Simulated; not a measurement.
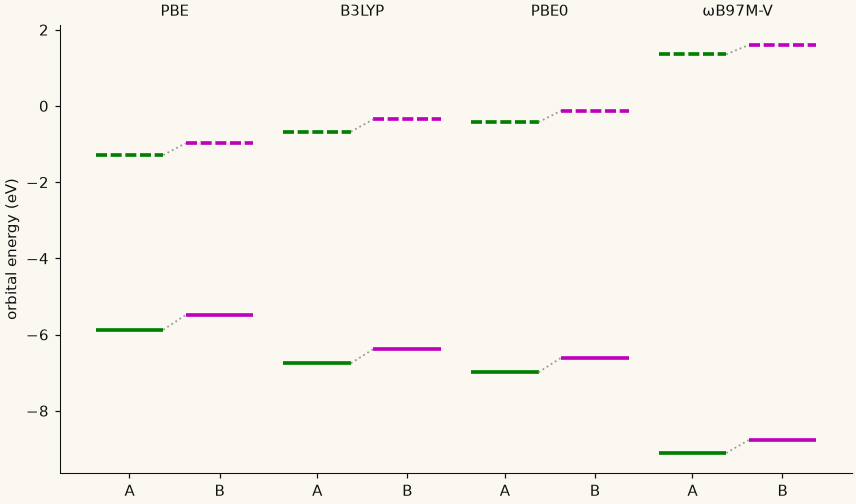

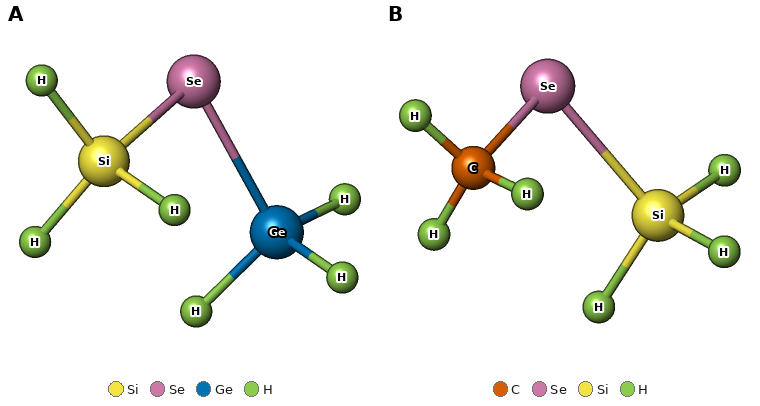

One change: A, GeSiH₆Se (SMILES [SiH3][Se][GeH3]), becomes B, CH₆SeSi (SMILES C[Se][SiH3]). GeH₃ on Se is replaced by CH₃. HOMO (solid) and LUMO (dashed) computed in def2-TZVPP at PBE0-D4/def2-TZVP geometries, both minima by their frequencies, gas phase. Empty levels above zero depend strongly on the basis.

Q: What does the change do to HOMO and LUMO?

A: PBE: the HOMO rises by 0.39 eV, the LUMO rises by 0.31 eV, and the separation goes from 4.59 to 4.51 eV. B3LYP: the HOMO rises by 0.37 eV, the LUMO rises by 0.33 eV, and the separation goes from 6.08 to 6.03 eV. PBE0: the HOMO rises by 0.38 eV, the LUMO rises by 0.30 eV, and the separation goes from 6.56 to 6.48 eV. ωB97M-V: the HOMO rises by 0.34 eV, the LUMO rises by 0.25 eV, and the separation goes from 10.46 to 10.37 eV.

Q: Do the functionals agree on the effect?

A: They agree on the direction for both levels; the HOMO shift lies between 0.34 and 0.39 eV and the LUMO shift between 0.25 and 0.33 eV, while the separations themselves differ by up to 5.9 eV between functionals.
